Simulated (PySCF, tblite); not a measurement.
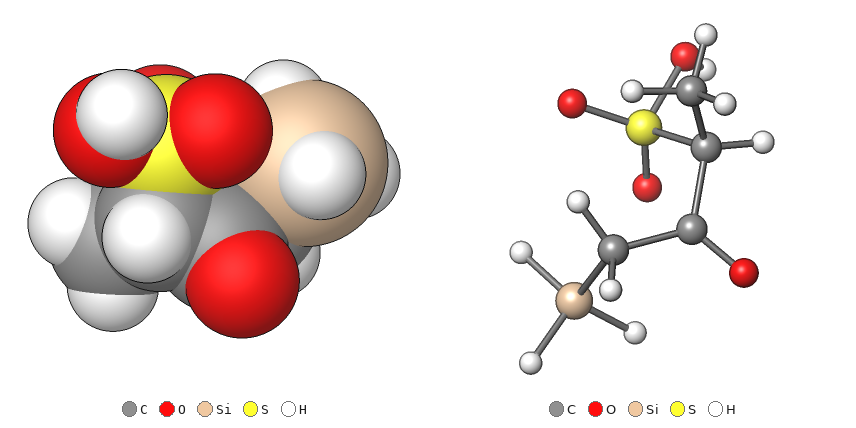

Both panels show the same species.

The computed structure is the end point of a GFN2-xTB optimisation. A GFN2-xTB frequency run at this geometry shows a minimum.

Describe the molecule.

Formula C4H10O4SSi. SMILES: `C[C@@H](C(=O)C[SiH3])S(=O)(=O)O`. It has no ring. Among its groups: ketone, Si–H bond. This geometry has C1 symmetry. Coordination: 3 C tetrahedral; 1 C trigonal planar; 1 Si tetrahedral; 1 S tetrahedral; 1 O bent.

More results for the same structure follow; atom numbers are the same in all pictures, views and colours differ.

## NMR shielding

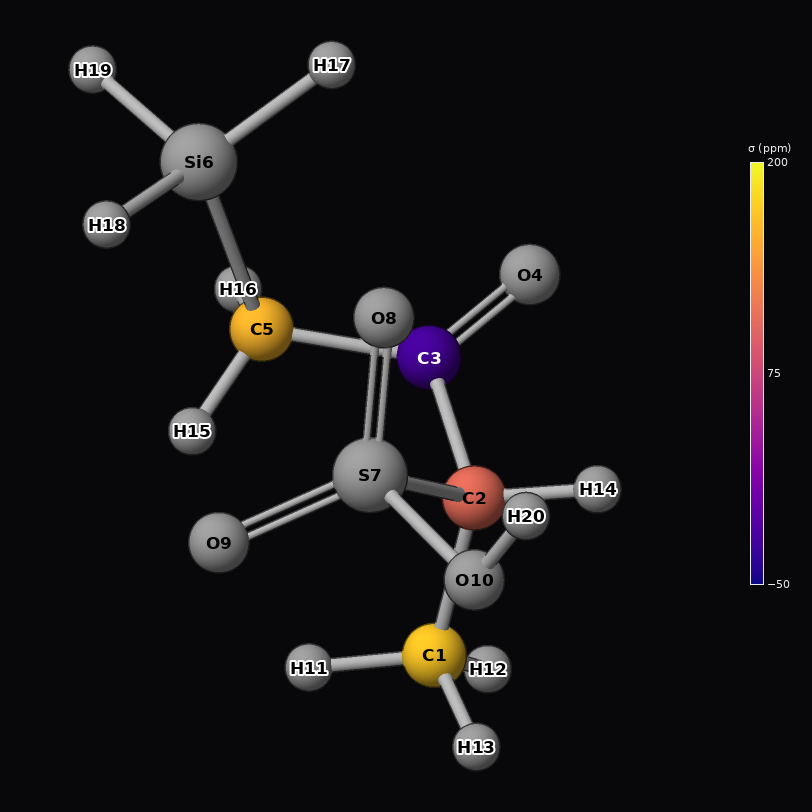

Atoms are coloured by their isotropic NMR shieldings (C only, the others grey). A GFN2-xTB frequency run at this geometry shows a minimum. Level of theory: GIAO PBE0/pcSseg-1 NMR shielding, non-relativistic, gas phase (PySCF 2.14.0).

Which C atom is the most shielded (lowest chemical shift)?

C1 (171.6 ppm).

Which C atom is the least shielded (highest chemical shift)?

C3 (−20.5 ppm).

How wide is the range of C shifts?

192.1 ppm.

List the isotropic NMR shieldings of the C atoms.

| atom | σ (ppm) |
| --- | --- |
| C1 | 171.6 |
| C2 | 108.1 |
| C3 | −20.5 |
| C5 | 161.7 |

## Charges

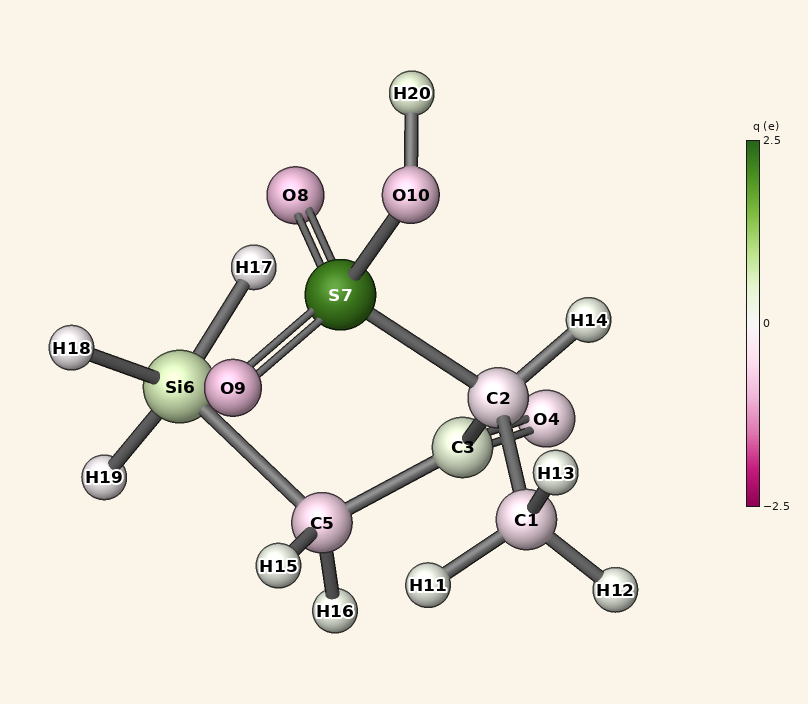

Atoms are coloured by their IAO charges. A GFN2-xTB frequency run at this geometry shows a minimum. Properties computed with PBE0/pcSseg-1, gas phase (PySCF 2.14.0).

Give the IAO charges atom by atom.

```
atom  value (e)
  C1      −0.43
  C2      −0.35
  C3       0.38
  O4      −0.41
  C5      −0.60
 Si6       0.63
  S7       2.14
  O8      −0.87
  O9      −0.85
 O10      −0.73
 H11       0.16
 H12       0.16
 H13       0.16
 H14       0.18
 H15       0.16
 H16       0.19
 H17      −0.10
 H18      −0.10
 H19      −0.14
 H20       0.39
```

## Dipole moment

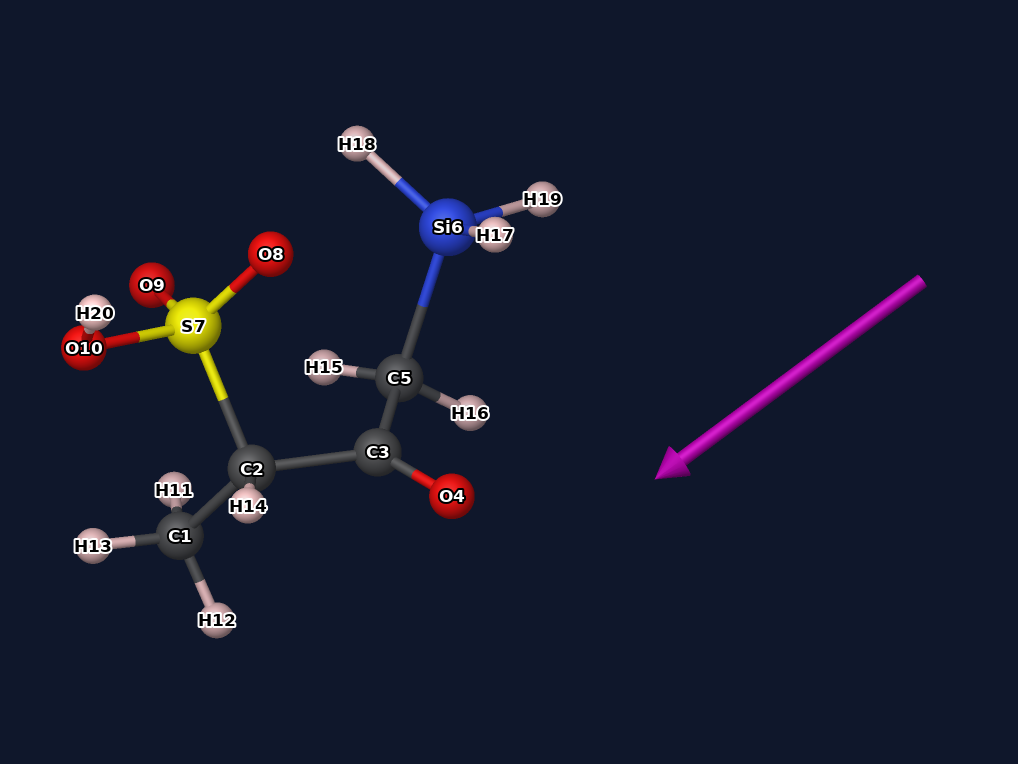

The arrow beside the molecule shows the direction of the dipole moment, from the negative to the positive end (its length means nothing). A GFN2-xTB frequency run at this geometry shows a minimum. Method: PBE0/pcSseg-1, gas phase (PySCF 2.14.0).

How large is the dipole moment?

2.81 D; it points from the side of H19 to the side of H13 (the outermost atoms at the two ends).

The geometry is semi-empirical. Around Si such bond lengths and angles can be off by a tenth of an ångström or more and by several degrees, and values that hang on the shape move with them.

Wall time with 20 atoms in the input: PBE0/pcSseg-1 NMR shielding in PySCF, 3.5 min, on one thread of Intel Xeon at 2.5 GHz. The hosts were shared with other jobs.
